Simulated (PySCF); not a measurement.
## Electronic structure of C₅H₈NPSi (SMILES Cc1cpcnc1[SiH3]) in real space

Input

```
{"job": {"kind": "nmr", "xc": "PBE0", "basis": "pcSseg-1"}, "charge": 0, "multiplicity": 1}
C     -0.983660     1.599522     0.276885
C      0.224332     0.732696     0.095559
C      1.480899     1.306544     0.122410
P      2.983393     0.455945    -0.067876
C      2.313641    -1.143048    -0.269921
N      1.055505    -1.496436    -0.266200
C      0.049036    -0.646637    -0.098329
Si    -1.633908    -1.512219    -0.149078
H     -1.555804     1.272676     1.143817
H     -0.700797     2.640740     0.417390
H     -1.633689     1.528236    -0.593832
H      1.550679     2.379147     0.275027
H      3.011578    -1.962917    -0.419006
H     -2.333009    -1.281047     1.120835
H     -1.392518    -2.930655    -0.370699
H     -2.443276    -0.933603    -1.228394
```

Launched as:

```sh
OMP_NUM_THREADS=1 python probes_run.py task.json out
```

Geometry: GFN2-xTB.

Method: PBE0/pcSseg-1, SCF density, gas phase, non-relativistic (PySCF 2.14.0).

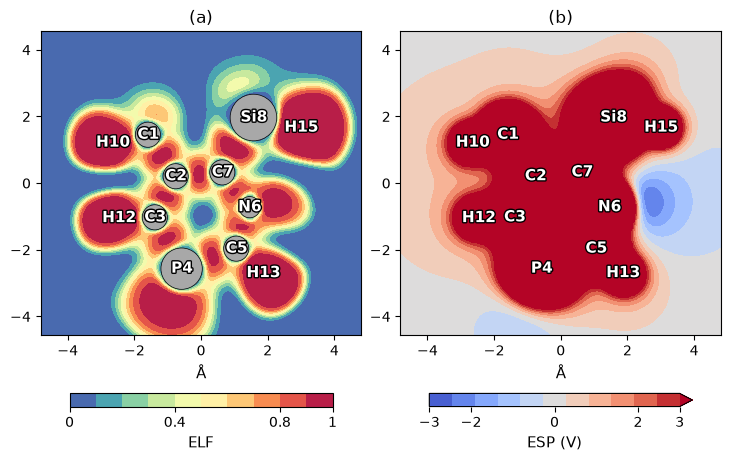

Figure 1. (a) ELF; (b) electrostatic potential on the plane of atoms C2, C3 and H12. Grey discs cover the atomic cores in the ELF map.

Q: What do the fields say about this system?

A: Atoms in the plane: C, P, N, Si and H. C–N (1.31 Å): the ELF peaks at about 0.90 between the atoms; localised, covalent bonding. C–C (1.38 Å): the ELF peaks at about 0.95 between the atoms; a covalent bond. C–P (1.74 Å): the ELF peaks at about 0.95 between the atoms: localised, covalent bonding. C–Si (1.89 Å): the ELF peaks at about 1 between the atoms; a covalent bond. C–H (1.09 Å): the ELF climbs to about 1 towards the hydrogen, as it does in any bond to H: an ordinary covalent bond to hydrogen. The ELF also peaks beside P4 and N6, away from the bonds: lone-pair regions. In this plane, outside the dense part of the molecule, the potential is most negative (−2.4 V) near N6.

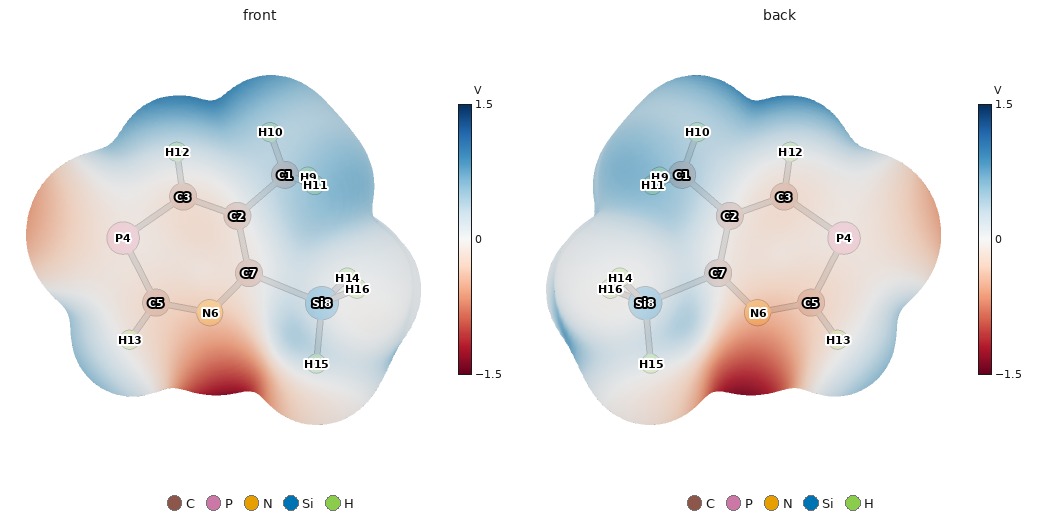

Figure 2. The molecular electrostatic potential painted on the density surface at 0.001 e/bohr³, seen from the front and from behind; the colour scale runs from red (negative) to blue (positive).

Q: Which sites attract a positive test charge, and which a negative one?

A: A positive charge is drawn to the negative regions and a negative charge to the positive ones. The most negative region (about −1.3 V) lies over N6, the most positive (about +1.0 V) over H10 and H12. N6 is a likely acceptor of a hydrogen bond.

Q: How polar is the molecule by this calculation?

A: Its dipole moment is 2.05 D.

The PBE0/pcSseg-1 NMR shielding run behind this (16 atoms in its input) needed 42 s on one thread of Intel Xeon Platinum 8488C, with a peak memory of 0.85 GiB. The host was shared with other jobs, which can slow a run.
